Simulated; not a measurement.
# Molecular dynamics of CH$_{10}$O$_{6}$ (part 1 of 5)

System: CH$_{10}$O$_{6}$ (disordered cell, 17 atoms in the cell).
Method: DFT PBE-D3(BJ), scalar-relativistic, plane waves, PAW, no spin polarisation.

It belongs to a series of runs on one base structure; here: dynamics from the start.

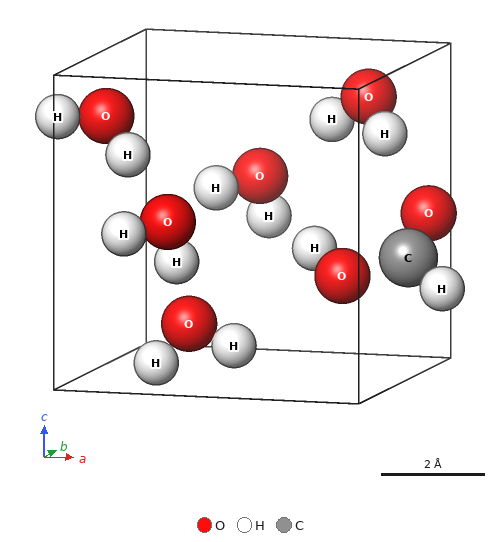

*The starting structure (spheres-only view of the cell of the calculation, seen slightly off an axis).*

The input:
```yaml
crystal:
  lattice:
    - [6.196286, 0.0, 0.0]
    - [0.0, 6.196286, 0.0]
    - [0.0, 0.0, 6.196286]
  atoms:
    - { symbol: O, position: [0.364698, 0.26215196, 0.18825565] }
    - { symbol: H, position: [0.26419705, 0.23711672, 0.06325075] }
    - { symbol: H, position: [0.5056785, 0.28235776, 0.1219875] }
    - { symbol: O, position: [0.37227185, 1.00577121, 0.54961766] }
    - { symbol: H, position: [0.37637527, 1.08828778, 0.41165245] }
    - { symbol: H, position: [0.26178049, 0.8947847, 0.52297665] }
    - { symbol: O, position: [1.10401627, 0.22501949, 0.84220187] }
    - { symbol: H, position: [1.19685458, 0.15332448, 0.73364525] }
    - { symbol: H, position: [0.97239433, 0.13366655, 0.84785392] }
    - { symbol: O, position: [0.74920627, 0.9372555, 0.82791667] }
    - { symbol: H, position: [0.83028387, 0.84529662, 0.72746975] }
    - { symbol: H, position: [0.61834007, 0.97271545, 0.74455857] }
    - { symbol: O, position: [0.79860126, 0.49043099, 0.32593993] }
    - { symbol: C, position: [0.98841118, 0.57793462, 0.37960804] }
    - { symbol: O, position: [1.00790659, 0.73317631, 0.49858841] }
    - { symbol: H, position: [0.68189339, 0.57258369, 0.39621987] }
    - { symbol: H, position: [1.12468785, 0.49449077, 0.29937167] }
basis:
  ecutwfc: 420.0
kpoints:
  mp_grid: { grid: [1, 1, 1] }
hamiltonian:
  xc: pbe
  dispersion: d3bj
scf:
  occupations: { method: fermi_dirac, width: 0.02 }
  lower_state_search: "off"
md:
  timestep: 0.5
  n_steps: 300
  ensemble: nvt_langevin
  temperature: 250.0
  initial_velocities: maxwell_boltzmann
  seed: 834502
  friction: 0.02
```

Launched with:
```bash
dft run input.yaml --threads 1 --pin off --max-ram 3072MiB --backend cpu --events-out ev --progress --plain --runs-dir out
```

Log:
```
Warning: md: disabling space-group detection — thermal motion breaks the input geometry's symmetry, so no spatial operation reduces the k-mesh or symmetrises the density; time reversal is kept, so that k and −k are solved as one point where they differ and the mesh holds both, and exact exchange and, on two spinor components, a DFT+U term hold to it where the run has them: on two components no moment then forms, and a state that bears one, which a typed moment (crystal.atoms[].spin; refused beside efield: under a hybrid functional) reaches, can lie lower, under hf by electronvolts; crystal.symmetry.detect: false (a key that needs symmetry detection or time reversal refuses this as the deck is read) with time_reversal: false beside it drops time reversal too
Engine: dft, aarch64-unknown-linux-gnu
Pseudopotentials: kind: paw
Pseudopotential: O, paw, valence charge 6, recommended cutoff 420 eV (normal), O.paw
Pseudopotential: H, paw, valence charge 1, recommended cutoff 420 eV (normal), H.paw
Pseudopotential: C, paw, valence charge 4, recommended cutoff 420 eV (normal), C.paw
Functional definition: PBE
  parameter kappa = 0.804
  parameter beta = 0.06672455060314922
  exchange = pbe_x(kappa = kappa, mu = beta*pi^2/3)
  correlation = pbe_c(beta = beta)
Crystal: 17 atoms, lattice volume = 237.900 Å³
Basis set: ecut = 420 eV, 4697 PW (Γ), exchange–correlation on 90×90×90 points (8 copies of the dense FFT grid, shifted against one another)
Bands: 42, of which v1, the nominal top of the filled ones, is band 25 counted from 1 (24 counted from 0)
Symmetry: 1 space group operations
k-points: 1
Non-local potential: O, projectors of the file, l = 0: 2, l = 1: 2, l = 2: 1
Non-local potential: H, projectors of the file, l = 0: 2, l = 1: 1
Non-local potential: C, projectors of the file, l = 0: 2, l = 1: 2, l = 2: 1
PAW form: soft (Blöchl's): semilocal exchange-correlation on the pseudo side does not see the compensation charge
PAW one-centre angular grid: O, 110 points (default); XC on 64 Gauss nodes
PAW one-centre angular grid: H, 110 points (default); XC on 64 Gauss nodes
PAW one-centre angular grid: C, 110 points (default); XC on 64 Gauss nodes
Initial density: superposition of atomic densities (neutral atoms: chi_scale 0, normalization atom), corrected by the library's trained network
Initial wavefunctions: pseudopotential atomic-orbital guess
Functional: x = pbe(κ = 0.804, μ = 0.2195149727645171), c = pbe(β = 0.06672455060314922)
SCF iter   1: F=—  HF=-3816.057159 eV  |F-HF|=—  |Δ(HF+E_count)|=         —  Δρ=4.15e-3  dr2=7.24e-2  ethr=1.77e-3  ⟨swp⟩=6.0  Hψ=199  notcnv=0  defer=4
preconditioner: auto → Resta (q_TF=auto, 2.104 Å⁻¹)  ε∞=2.0  [insulator: Δε(μ)=5.306 eV  Ē_g=17.015 eV  σ=0.020 eV  W_gap=1.00  n_scr=32 (ndim 8)  ℏωp=17.0 eV  f_vac=0.414  D(μ)=0.00/eV (n_scr^D=0)  ε∞_Penn≈2.0  vacuum switching on, ρ_ref=2.1e-2 e/Å³]
SCF iter   2: F=—  HF=-3816.026655 eV  |F-HF|=—  |Δ(HF+E_count)|=   3.05e-2  Δρ=2.07e-3  dr2=1.04e-2  ethr=1.45e-4  ⟨swp⟩=4.0  Hψ=87  notcnv=0  defer=9
SCF iter   3: F=—  HF=-3816.021157 eV  |F-HF|=—  |Δ(HF+E_count)|=   5.50e-3  Δρ=8.31e-4  dr2=2.25e-3  ethr=2.09e-5  ⟨swp⟩=2.0  Hψ=60  notcnv=0  defer=9
SCF iter   4: F=—  HF=-3816.020259 eV  |F-HF|=—  |Δ(HF+E_count)|=   8.98e-4  Δρ=4.52e-4  dr2=4.01e-4  ethr=4.50e-6  ⟨swp⟩=2.0  Hψ=60  notcnv=0  defer=9
SCF iter   5: F=—  HF=-3816.020200 eV  |F-HF|=—  |Δ(HF+E_count)|=   5.91e-5  Δρ=1.90e-4  dr2=5.83e-5  ethr=8.02e-7  ⟨swp⟩=2.0  Hψ=56  notcnv=0  defer=9
SCF iter   6: F=—  HF=-3816.020196 eV  |F-HF|=—  |Δ(HF+E_count)|=   3.33e-6  Δρ=5.44e-5  dr2=3.43e-6  ethr=1.17e-7  ⟨swp⟩=2.0  Hψ=55  notcnv=0  defer=9
SCF iter   7: F=—  HF=-3816.020197 eV  |F-HF|=—  |Δ(HF+E_count)|=   5.48e-7  Δρ=1.66e-5  dr2=3.66e-7  ethr=6.86e-9  ⟨swp⟩=2.0  Hψ=57  notcnv=0  defer=9
SCF iter   8: F=—  HF=-3816.020197 eV  |F-HF|=—  |Δ(HF+E_count)|=   3.23e-8  Δρ=4.40e-6  dr2=1.81e-8  ethr=7.33e-10  ⟨swp⟩=2.0  Hψ=58  notcnv=0  defer=9
SCF iter   9: F=-3816.020197 eV  HF=-3816.020197 eV  |F-HF|=5.27e-10  |Δ(HF+E_count)|=   1.10e-8  Δρ=8.58e-7  dr2=9.09e-10  ethr=3.40e-11  ⟨swp⟩=5.0  Hψ=122  notcnv=0
SCF 1 converged in 9 iterations: F = -3816.020197 eV  dr2 = 9.09e-10
  greatest PAW one-centre occupation: 0.876 electrons in one spin orbital (limit 2), on the O atom at site 14 (counted from 0), in its partial waves of l = 0
md step     0: t =     0.00 fs  T =   235.3 K  F+E_penalty+E_count = -3816.02019701 eV  E_kin = 0.517040 eV  (9 SCF iters)
Initial density: handed on by an earlier stage of this run
Initial wavefunctions: those handed on with the density
iter 1 solved again at ethr=6.60e-6 eV; its pass at ethr=3.10e-3 eV (dr2=3.30e-3 eV) is discarded
SCF iter   1: F=—  HF=-3816.009206 eV  |F-HF|=—  |Δ(HF+E_count)|=         —  Δρ=1.87e-3  dr2=3.50e-3  ethr=6.60e-6  ⟨swp⟩=5.0  Hψ=204  notcnv=0
preconditioner: auto → Resta (q_TF=auto, 2.104 Å⁻¹)  ε∞=2.0  [insulator: Δε(μ)=4.893 eV  Ē_g=17.012 eV  σ=0.020 eV  W_gap=1.00  n_scr=32 (ndim 8)  ℏωp=17.0 eV  f_vac=0.415  D(μ)=0.00/eV (n_scr^D=0)  ε∞_Penn≈2.0]
SCF iter   2: F=—  HF=-3816.008898 eV  |F-HF|=—  |Δ(HF+E_count)|=   3.08e-4  Δρ=8.72e-4  dr2=6.58e-4  ethr=6.60e-6  ⟨swp⟩=2.0  Hψ=79  notcnv=0
SCF iter   3: F=—  HF=-3816.008957 eV  |F-HF|=—  |Δ(HF+E_count)|=   5.93e-5  Δρ=3.75e-4  dr2=1.60e-4  ethr=1.32e-6  ⟨swp⟩=2.0  Hψ=57  notcnv=0
SCF iter   4: F=—  HF=-3816.008974 eV  |F-HF|=—  |Δ(HF+E_count)|=   1.71e-5  Δρ=8.38e-5  dr2=1.67e-5  ethr=3.21e-7  ⟨swp⟩=2.0  Hψ=60  notcnv=0
SCF iter   5: F=—  HF=-3816.008969 eV  |F-HF|=—  |Δ(HF+E_count)|=   4.97e-6  Δρ=5.85e-5  dr2=7.41e-6  ethr=3.35e-8  ⟨swp⟩=2.0  Hψ=65  notcnv=0
SCF iter   6: F=—  HF=-3816.008968 eV  |F-HF|=—  |Δ(HF+E_count)|=   1.06e-6  Δρ=1.91e-5  dr2=8.55e-7  ethr=1.48e-8  ⟨swp⟩=2.0  Hψ=49  notcnv=0
SCF iter   7: F=—  HF=-3816.008968 eV  |F-HF|=—  |Δ(HF+E_count)|=   3.34e-8  Δρ=7.24e-6  dr2=1.04e-7  ethr=1.71e-9  ⟨swp⟩=2.0  Hψ=58  notcnv=0
SCF iter   8: F=-3816.008968 eV  HF=-3816.008968 eV  |F-HF|=2.90e-10  |Δ(HF+E_count)|=   1.51e-8  Δρ=1.18e-6  dr2=2.42e-9  ethr=3.40e-11  ⟨swp⟩=4.0  Hψ=162  notcnv=0
SCF 2 converged in 8 iterations: F = -3816.008968 eV  dr2 = 2.42e-9
md step     1: t =     0.50 fs  T =   212.1 K  F+E_penalty+E_count = -3816.00896838 eV  E_kin = 0.466106 eV  (8 SCF iters)
[... from here on the SCF iterations and repeated set-up lines of each step are left out, up to the last step ...]
md step     2: t =     1.00 fs  T =   194.4 K  F+E_penalty+E_count = -3815.97883514 eV  E_kin = 0.427180 eV  (8 SCF iters)
md step     3: t =     1.50 fs  T =   179.5 K  F+E_penalty+E_count = -3815.94070458 eV  E_kin = 0.394425 eV  (8 SCF iters)
md step     4: t =     2.00 fs  T =   175.1 K  F+E_penalty+E_count = -3815.90578129 eV  E_kin = 0.384779 eV  (8 SCF iters)
md step     5: t =     2.50 fs  T =   153.8 K  F+E_penalty+E_count = -3815.87853696 eV  E_kin = 0.337931 eV  (5 SCF iters)
md step     6: t =     3.00 fs  T =   141.6 K  F+E_penalty+E_count = -3815.86112142 eV  E_kin = 0.311115 eV  (6 SCF iters)
md step     7: t =     3.50 fs  T =   146.3 K  F+E_penalty+E_count = -3815.85199876 eV  E_kin = 0.321583 eV  (5 SCF iters)
md step     8: t =     4.00 fs  T =   151.6 K  F+E_penalty+E_count = -3815.84415679 eV  E_kin = 0.333116 eV  (6 SCF iters)
md step     9: t =     4.50 fs  T =   147.8 K  F+E_penalty+E_count = -3815.82643493 eV  E_kin = 0.324862 eV  (6 SCF iters)
md step    10: t =     5.00 fs  T =   134.9 K  F+E_penalty+E_count = -3815.79907137 eV  E_kin = 0.296340 eV  (8 SCF iters)
md step    11: t =     5.50 fs  T =   119.1 K  F+E_penalty+E_count = -3815.77000364 eV  E_kin = 0.261742 eV  (6 SCF iters)
md step    12: t =     6.00 fs  T =   122.5 K  F+E_penalty+E_count = -3815.74652143 eV  E_kin = 0.269216 eV  (5 SCF iters)
md step    13: t =     6.50 fs  T =   122.4 K  F+E_penalty+E_count = -3815.73327792 eV  E_kin = 0.268976 eV  (6 SCF iters)
md step    14: t =     7.00 fs  T =   131.9 K  F+E_penalty+E_count = -3815.73058894 eV  E_kin = 0.289905 eV  (6 SCF iters)
md step    15: t =     7.50 fs  T =   141.1 K  F+E_penalty+E_count = -3815.73688232 eV  E_kin = 0.309995 eV  (6 SCF iters)
md step    16: t =     8.00 fs  T =   143.6 K  F+E_penalty+E_count = -3815.74798854 eV  E_kin = 0.315636 eV  (6 SCF iters)
md step    17: t =     8.50 fs  T =   135.9 K  F+E_penalty+E_count = -3815.75872646 eV  E_kin = 0.298663 eV  (6 SCF iters)
md step    18: t =     9.00 fs  T =   131.4 K  F+E_penalty+E_count = -3815.76606153 eV  E_kin = 0.288815 eV  (6 SCF iters)
md step    19: t =     9.50 fs  T =   144.9 K  F+E_penalty+E_count = -3815.76678579 eV  E_kin = 0.318442 eV  (6 SCF iters)
md step    20: t =    10.00 fs  T =   146.9 K  F+E_penalty+E_count = -3815.76081186 eV  E_kin = 0.322840 eV  (8 SCF iters)
md step    21: t =    10.50 fs  T =   147.2 K  F+E_penalty+E_count = -3815.74766397 eV  E_kin = 0.323518 eV  (6 SCF iters)
md step    22: t =    11.00 fs  T =   138.0 K  F+E_penalty+E_count = -3815.72705992 eV  E_kin = 0.303330 eV  (5 SCF iters)
md step    23: t =    11.50 fs  T =   139.9 K  F+E_penalty+E_count = -3815.70634819 eV  E_kin = 0.307465 eV  (6 SCF iters)
md step    24: t =    12.00 fs  T =   141.7 K  F+E_penalty+E_count = -3815.68625601 eV  E_kin = 0.311271 eV  (6 SCF iters)
md step    25: t =    12.50 fs  T =   140.4 K  F+E_penalty+E_count = -3815.66650246 eV  E_kin = 0.308477 eV  (6 SCF iters)
md step    26: t =    13.00 fs  T =   133.7 K  F+E_penalty+E_count = -3815.64990727 eV  E_kin = 0.293722 eV  (6 SCF iters)
md step    27: t =    13.50 fs  T =   134.0 K  F+E_penalty+E_count = -3815.63715750 eV  E_kin = 0.294491 eV  (6 SCF iters)
md step    28: t =    14.00 fs  T =   138.1 K  F+E_penalty+E_count = -3815.62442570 eV  E_kin = 0.303441 eV  (5 SCF iters)
md step    29: t =    14.50 fs  T =   139.1 K  F+E_penalty+E_count = -3815.60459805 eV  E_kin = 0.305688 eV  (6 SCF iters)
md step    30: t =    15.00 fs  T =   133.2 K  F+E_penalty+E_count = -3815.58063149 eV  E_kin = 0.292678 eV  (8 SCF iters)
md step    31: t =    15.50 fs  T =   127.5 K  F+E_penalty+E_count = -3815.56396004 eV  E_kin = 0.280079 eV  (6 SCF iters)
md step    32: t =    16.00 fs  T =   121.7 K  F+E_penalty+E_count = -3815.56051651 eV  E_kin = 0.267394 eV  (6 SCF iters)
md step    33: t =    16.50 fs  T =   133.7 K  F+E_penalty+E_count = -3815.57075735 eV  E_kin = 0.293762 eV  (6 SCF iters)
md step    34: t =    17.00 fs  T =   152.5 K  F+E_penalty+E_count = -3815.59330159 eV  E_kin = 0.335195 eV  (6 SCF iters)
md step    35: t =    17.50 fs  T =   166.1 K  F+E_penalty+E_count = -3815.62055708 eV  E_kin = 0.364936 eV  (6 SCF iters)
md step    36: t =    18.00 fs  T =   177.6 K  F+E_penalty+E_count = -3815.64411288 eV  E_kin = 0.390170 eV  (6 SCF iters)
md step    37: t =    18.50 fs  T =   167.7 K  F+E_penalty+E_count = -3815.66057060 eV  E_kin = 0.368560 eV  (6 SCF iters)
md step    38: t =    19.00 fs  T =   162.3 K  F+E_penalty+E_count = -3815.67131638 eV  E_kin = 0.356565 eV  (6 SCF iters)
md step    39: t =    19.50 fs  T =   165.4 K  F+E_penalty+E_count = -3815.68085623 eV  E_kin = 0.363402 eV  (6 SCF iters)
md step    40: t =    20.00 fs  T =   168.6 K  F+E_penalty+E_count = -3815.69228151 eV  E_kin = 0.370415 eV  (8 SCF iters)
md step    41: t =    20.50 fs  T =   178.2 K  F+E_penalty+E_count = -3815.69940842 eV  E_kin = 0.391631 eV  (5 SCF iters)
md step    42: t =    21.00 fs  T =   171.6 K  F+E_penalty+E_count = -3815.69642631 eV  E_kin = 0.377019 eV  (5 SCF iters)
md step    43: t =    21.50 fs  T =   170.0 K  F+E_penalty+E_count = -3815.68620851 eV  E_kin = 0.373620 eV  (6 SCF iters)
md step    44: t =    22.00 fs  T =   179.9 K  F+E_penalty+E_count = -3815.67149061 eV  E_kin = 0.395392 eV  (5 SCF iters)
md step    45: t =    22.50 fs  T =   178.2 K  F+E_penalty+E_count = -3815.65271122 eV  E_kin = 0.391589 eV  (6 SCF iters)
md step    46: t =    23.00 fs  T =   171.3 K  F+E_penalty+E_count = -3815.63025719 eV  E_kin = 0.376459 eV  (6 SCF iters)
md step    47: t =    23.50 fs  T =   163.9 K  F+E_penalty+E_count = -3815.60743655 eV  E_kin = 0.360090 eV  (5 SCF iters)
md step    48: t =    24.00 fs  T =   167.3 K  F+E_penalty+E_count = -3815.58728748 eV  E_kin = 0.367723 eV  (6 SCF iters)
md step    49: t =    24.50 fs  T =   173.0 K  F+E_penalty+E_count = -3815.57022235 eV  E_kin = 0.380205 eV  (5 SCF iters)
md step    50: t =    25.00 fs  T =   165.0 K  F+E_penalty+E_count = -3815.55608111 eV  E_kin = 0.362617 eV  (8 SCF iters)
md step    51: t =    25.50 fs  T =   165.5 K  F+E_penalty+E_count = -3815.54543548 eV  E_kin = 0.363688 eV  (5 SCF iters)
md step    52: t =    26.00 fs  T =   173.0 K  F+E_penalty+E_count = -3815.54037065 eV  E_kin = 0.380188 eV  (6 SCF iters)
md step    53: t =    26.50 fs  T =   181.5 K  F+E_penalty+E_count = -3815.53996392 eV  E_kin = 0.398808 eV  (6 SCF iters)
md step    54: t =    27.00 fs  T =   178.1 K  F+E_penalty+E_count = -3815.54577773 eV  E_kin = 0.391319 eV  (6 SCF iters)
md step    55: t =    27.50 fs  T =   199.2 K  F+E_penalty+E_count = -3815.56401976 eV  E_kin = 0.437742 eV  (6 SCF iters)
md step    56: t =    28.00 fs  T =   198.7 K  F+E_penalty+E_count = -3815.59100449 eV  E_kin = 0.436614 eV  (6 SCF iters)
md step    57: t =    28.50 fs  T =   199.2 K  F+E_penalty+E_count = -3815.61915166 eV  E_kin = 0.437661 eV  (6 SCF iters)
md step    58: t =    29.00 fs  T =   215.5 K  F+E_penalty+E_count = -3815.64384841 eV  E_kin = 0.473633 eV  (6 SCF iters)
md step    59: t =    29.50 fs  T =   224.0 K  F+E_penalty+E_count = -3815.65870984 eV  E_kin = 0.492206 eV  (6 SCF iters)
md step    60: t =    30.00 fs  T =   216.0 K  F+E_penalty+E_count = -3815.65848320 eV  E_kin = 0.474602 eV  (8 SCF iters)
md step    61: t =    30.50 fs  T =   210.5 K  F+E_penalty+E_count = -3815.64517509 eV  E_kin = 0.462554 eV  (5 SCF iters)
md step    62: t =    31.00 fs  T =   187.6 K  F+E_penalty+E_count = -3815.62694587 eV  E_kin = 0.412148 eV  (6 SCF iters)
md step    63: t =    31.50 fs  T =   192.1 K  F+E_penalty+E_count = -3815.61310445 eV  E_kin = 0.422111 eV  (6 SCF iters)
md step    64: t =    32.00 fs  T =   180.3 K  F+E_penalty+E_count = -3815.60968319 eV  E_kin = 0.396175 eV  (6 SCF iters)
md step    65: t =    32.50 fs  T =   184.4 K  F+E_penalty+E_count = -3815.61598798 eV  E_kin = 0.405189 eV  (6 SCF iters)
md step    66: t =    33.00 fs  T =   190.2 K  F+E_penalty+E_count = -3815.62396057 eV  E_kin = 0.418008 eV  (6 SCF iters)
md step    67: t =    33.50 fs  T =   187.0 K  F+E_penalty+E_count = -3815.62632559 eV  E_kin = 0.410917 eV  (5 SCF iters)
md step    68: t =    34.00 fs  T =   179.9 K  F+E_penalty+E_count = -3815.61621286 eV  E_kin = 0.395412 eV  (5 SCF iters)
md step    69: t =    34.50 fs  T =   177.0 K  F+E_penalty+E_count = -3815.59263707 eV  E_kin = 0.388936 eV  (6 SCF iters)
md step    70: t =    35.00 fs  T =   159.7 K  F+E_penalty+E_count = -3815.55862398 eV  E_kin = 0.350844 eV  (8 SCF iters)
md step    71: t =    35.50 fs  T =   155.4 K  F+E_penalty+E_count = -3815.52490463 eV  E_kin = 0.341377 eV  (6 SCF iters)
md step    72: t =    36.00 fs  T =   147.3 K  F+E_penalty+E_count = -3815.50718843 eV  E_kin = 0.323691 eV  (5 SCF iters)
md step    73: t =    36.50 fs  T =   150.4 K  F+E_penalty+E_count = -3815.51092850 eV  E_kin = 0.330576 eV  (6 SCF iters)
md step    74: t =    37.00 fs  T =   165.7 K  F+E_penalty+E_count = -3815.53477133 eV  E_kin = 0.364071 eV  (5 SCF iters)
md step    75: t =    37.50 fs  T =   169.0 K  F+E_penalty+E_count = -3815.57002601 eV  E_kin = 0.371374 eV  (6 SCF iters)
md step    76: t =    38.00 fs  T =   194.6 K  F+E_penalty+E_count = -3815.60567821 eV  E_kin = 0.427534 eV  (6 SCF iters)
SCF 300 converged in 5 iterations: F = -3815.622432 eV  dr2 = 6.07e-9
md step   299: t =   149.50 fs  T =   297.7 K  F+E_penalty+E_count = -3815.62243164 eV  E_kin = 0.654245 eV  (5 SCF iters)
iter 1 solved again at ethr=1.17e-5 eV; its pass at ethr=3.10e-3 eV (dr2=5.85e-3 eV) is discarded
SCF iter   1: F=—  HF=-3815.639008 eV  |F-HF|=—  |Δ(HF+E_count)|=         —  Δρ=2.32e-3  dr2=5.55e-3  ethr=1.17e-5  ⟨swp⟩=9.0  Hψ=232  notcnv=0
preconditioner: auto → Resta (q_TF=auto, 2.104 Å⁻¹)  ε∞=2.0  [insulator: Δε(μ)=5.058 eV  Ē_g=17.023 eV  σ=0.020 eV  W_gap=1.00  n_scr=32 (ndim 8)  ℏωp=17.0 eV  f_vac=0.410  D(μ)=0.00/eV (n_scr^D=0)  ε∞_Penn≈2.0  vacuum switching on, ρ_ref=2.1e-2 e/Å³]
SCF iter   2: F=—  HF=-3815.638115 eV  |F-HF|=—  |Δ(HF+E_count)|=   8.93e-4  Δρ=1.06e-3  dr2=9.84e-4  ethr=1.11e-5  ⟨swp⟩=4.0  Hψ=75  notcnv=0
SCF iter   3: F=—  HF=-3815.638115 eV  |F-HF|=—  |Δ(HF+E_count)|=   3.26e-8  Δρ=4.24e-4  dr2=2.04e-4  ethr=1.97e-6  ⟨swp⟩=2.0  Hψ=60  notcnv=0
SCF iter   4: F=—  HF=-3815.638112 eV  |F-HF|=—  |Δ(HF+E_count)|=   2.78e-6  Δρ=7.92e-5  dr2=9.30e-6  ethr=4.07e-7  ⟨swp⟩=2.0  Hψ=62  notcnv=0
SCF iter   5: F=—  HF=-3815.638093 eV  |F-HF|=—  |Δ(HF+E_count)|=   1.98e-5  Δρ=4.86e-5  dr2=4.63e-6  ethr=1.86e-8  ⟨swp⟩=2.0  Hψ=66  notcnv=0
SCF iter   6: F=—  HF=-3815.638092 eV  |F-HF|=—  |Δ(HF+E_count)|=   6.25e-7  Δρ=1.18e-5  dr2=2.10e-7  ethr=9.27e-9  ⟨swp⟩=2.0  Hψ=64  notcnv=0
SCF iter   7: F=—  HF=-3815.638092 eV  |F-HF|=—  |Δ(HF+E_count)|=   5.61e-8  Δρ=3.82e-6  dr2=2.03e-8  ethr=4.19e-10  ⟨swp⟩=3.0  Hψ=67  notcnv=0
SCF iter   8: F=-3815.638092 eV  HF=-3815.638092 eV  |F-HF|=1.05e-10  |Δ(HF+E_count)|=   4.69e-9  Δρ=1.06e-6  dr2=1.69e-9  ethr=3.40e-11  ⟨swp⟩=5.0  Hψ=117  notcnv=0
SCF 301 converged in 8 iterations: F = -3815.638092 eV  dr2 = 1.69e-9
md step   300: t =   150.00 fs  T =   308.5 K  F+E_penalty+E_count = -3815.63809196 eV  E_kin = 0.678001 eV  (8 SCF iters)
```

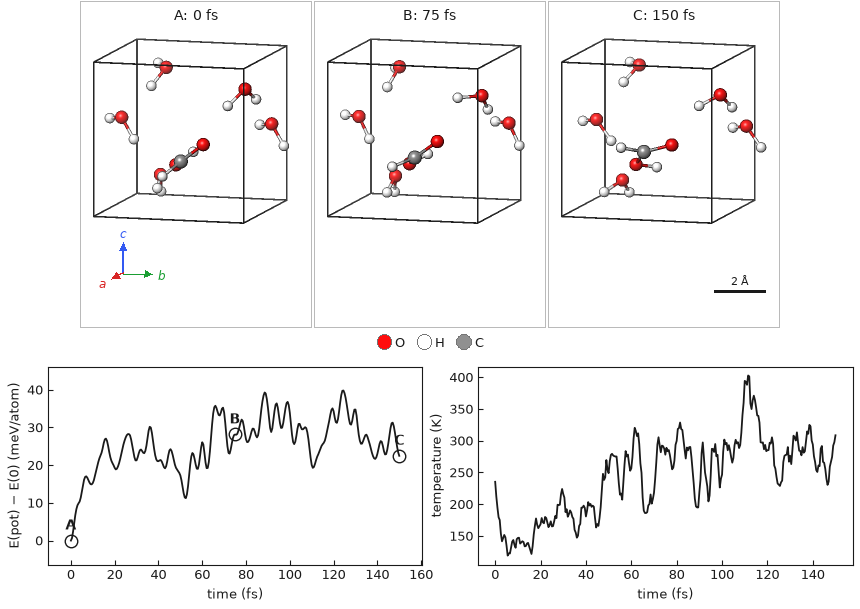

*Frames of the molecular dynamics (ball-and-stick, simulation cell, seen slightly off an axis) above the curves, on which the letters mark them.*

The trajectory kept here has 301 frames over 150 fs. The temperature starts at 235 K, ranges from 119 to 403 K and averages 285 K over the second half. The potential energy ends 22.5 meV/atom above its first value. With the common drift removed, the root-mean-square displacement is 0.50 Å, and H17 has moved furthest (1.21 Å).

Cost: the PBE-D3(BJ) dynamics run behind this (17 atoms in its input) took 5.9 min of wall time on one thread of Arm Neoverse V1, with a peak memory of 0.38 GiB. The host was shared, so the time is rough. The program was a development build.
